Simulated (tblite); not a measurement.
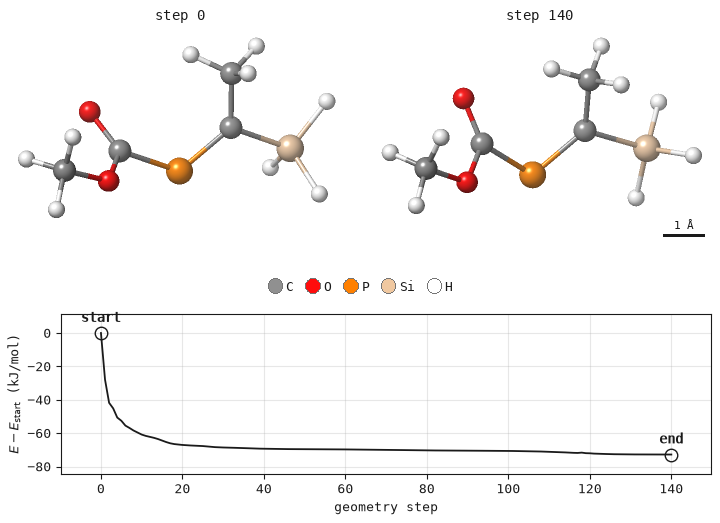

First and last geometry of a relaxation of C4H9O2PSi, with the history of the run. Style: ball-and-stick. Shown at a tilt.

Level of theory: GFN2-xTB geometry optimisation, gas phase (tblite 0.8.0). 

**Read the history and describe the run.**

It converged. The largest moves after the best rigid fit, 1.04 Å, are those of H atoms. Largest moves by element: H 1.04 Å, O 0.55 Å, C 0.26 Å, P 0.25 Å, Si 0.08 Å. Some distances before and after: C–Si 1.837 → 1.895 Å, C–O 1.259 → 1.202 Å, C–O 1.375 → 1.331 Å, C–H 1.129 → 1.091 Å. Bond angles that change, for instance: C–P–C 118.6° → 103.1°, O–C–P 117.5° → 107.1°, C–O–C 124.4° → 117.0°. Among other motions, groups turn about C–Si by about 50°, C–C by about 25°. The energy falls by 72.8 kJ/mol in 140 geometry steps.

| step | E − E(0), kJ/mol |
| --- | --- |
| 0 | 0.00 |
| 1 | -27.94 |
| 2 | -41.81 |
| 3 | -45.15 |
| 4 | -50.64 |
| 5 | -52.56 |
| 6 | -55.47 |
| 7 | -56.88 |
| 8 | -58.42 |
| 9 | -59.65 |
| 10 | -60.84 |
| 17 | -66.07 |
| 24 | -67.58 |
| 31 | -68.66 |
| 37 | -69.13 |
| 44 | -69.49 |
| 51 | -69.60 |
| 58 | -69.71 |
| 65 | -69.89 |
| 72 | -70.08 |
| 78 | -70.26 |
| 85 | -70.43 |
| 92 | -70.51 |
| 99 | -70.62 |
| 106 | -70.89 |
| 113 | -71.42 |
| 119 | -71.98 |
| 126 | -72.61 |
| 133 | -72.76 |
| 140 | -72.80 |

Time and hardware: the GFN2-xTB geometry optimisation behind this (17 atoms in its input) needed 1.8 s on one thread of Intel Xeon Platinum 8259CL, with a peak memory of 0.18 GiB. The host was shared with other jobs, which can slow a run.
